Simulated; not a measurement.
# GaAgP: from a guess to a relaxed structure

The task: take a trial cell of GaAgP to zero force and stress.

Program: an electronic-structure code. Level of theory: DFT PBE, scalar-relativistic, plane waves, PAW. These are calculated values, not measurements.

**1. Starting point**

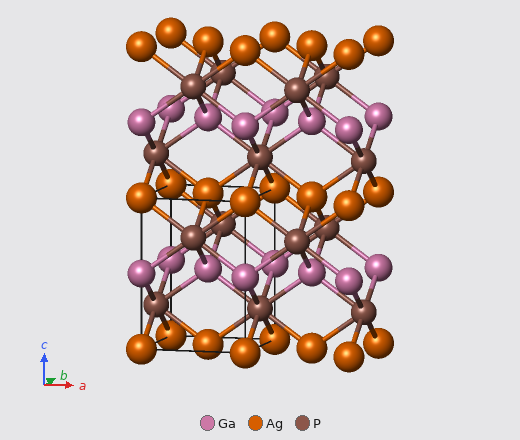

The starting structure, seen slightly off an axis (gallium pink, silver orange, phosphorus brown). 2×1×2 cells are drawn. Atoms on the faces are drawn again on the opposite ones.

Coordinates:

```
Ga Ag P
1.0
     4.16413    0.00000    0.00000
     0.00000    4.16413    0.00000
     0.00000    0.00000    5.88897
Ga Ag P
2 2 2
Direct
  0.50000 0.50000 0.50000
  0.00000 0.00000 0.50000
  0.00000 0.00000 0.00000
  0.50000 0.50000 0.00000
  0.50000 0.00000 0.75000
  0.00000 0.50000 0.25000
```

A structure generator made this guess: ordered mixture on the cation sites of antifluorite (P4/nmm, No. 129). Lengths come from tabulated atomic sizes and are only a guess.

**2. A first look at the guess**

Input file input.yaml:

```yaml
crystal:
  lattice:
    - [4.16413256, 0.0, 0.0]
    - [0.0, 4.16413256, 0.0]
    - [0.0, 0.0, 5.88897275]
  atoms:
    - { symbol: Ga, position: [0.5, 0.5, 0.5] }
    - { symbol: Ga, position: [0.0, 0.0, 0.5] }
    - { symbol: Ag, position: [0.0, 0.0, 0.0] }
    - { symbol: Ag, position: [0.5, 0.5, 0.0] }
    - { symbol: P, position: [0.5, 0.0, 0.75] }
    - { symbol: P, position: [0.0, 0.5, 0.25] }
basis:
  ecutwfc: 420
kpoints:
  mp_grid: { grid: [4, 4, 4] }
hamiltonian:
  xc: pbe
scf:
  occupations: { method: gaussian, width: 0.1 }
  lower_state_search: "off"
output:
  forces: true
  stress: true
  eigenvalues: true
```

Started as:

```console
> dft run input.yaml --threads 1 --pin off --max-ram 2048MiB --backend cpu --events-out ev --progress --plain --runs-dir out
```

Log, shortened:

```text
Warning: RAYON_NUM_THREADS=1 ignored (pool sized by the plan → 1); use --threads N
[...]
Pseudopotentials: kind: paw
Pseudopotential: Ga, paw, valence charge 13, recommended cutoff 420 eV (normal), Ga.paw
Pseudopotential: Ag, paw, valence charge 19, recommended cutoff 420 eV (normal), Ag.paw
Pseudopotential: P, paw, valence charge 5, recommended cutoff 420 eV (normal), P.paw
Functional definition: PBE
[...]
Crystal: 6 atoms, lattice volume = 102.115 Å³
Basis set: ecut = 420 eV, 1947 PW (Γ), exchange–correlation on 60×60×80 points (8 copies of the dense FFT grid, shifted against one another)
Bands: 45, of which v1, the nominal top of the filled ones, is band 37 counted from 1 (36 counted from 0)
Symmetry: 16 space group operations
[...]
SCF converged after 8 iterations
Free energy (F): -24257.309935 eV
[...]
E sigma→0 (E₀):  -24257.296084 eV
Entropy (-TS):   -0.027702 eV (-4.617 meV/atom)
Fermi energy:    13.065351 eV
[...]
--- Forces (eV/Å), atoms counted from 1 ---
  atom   1  Ga     0.00000000     0.00000000     0.00000000
  atom   2  Ga     0.00000000     0.00000000    -0.00000000
  atom   3  Ag     0.00000000     0.00000000     0.00000000
  atom   4  Ag     0.00000000     0.00000000    -0.00000000
  atom   5  P      0.00000000     0.00000000    -1.12748636
  atom   6  P      0.00000000     0.00000000     1.12748636
[...]
--- Stress (GPa, compression-positive) ---
       14.200492       0.000000       0.000000
        0.000000      14.200492       0.000000
        0.000000       0.000000       9.466747
  P = ⅓ Tr σ = 12.6226 GPa (126.226 kbar)
--- Band table (eV; the first three rows and the last of 18) ---
[...]
```

Wall time 5.4 s (1 thread of Arm Neoverse V2, shared host); peak memory 0.38 GiB.

From the probe: pressure 12.6 GPa, largest force 1.13 eV/Å, gap on this mesh none (metal). A cheap, loose relaxation comes first.

(Continued in part 2 of 3.)
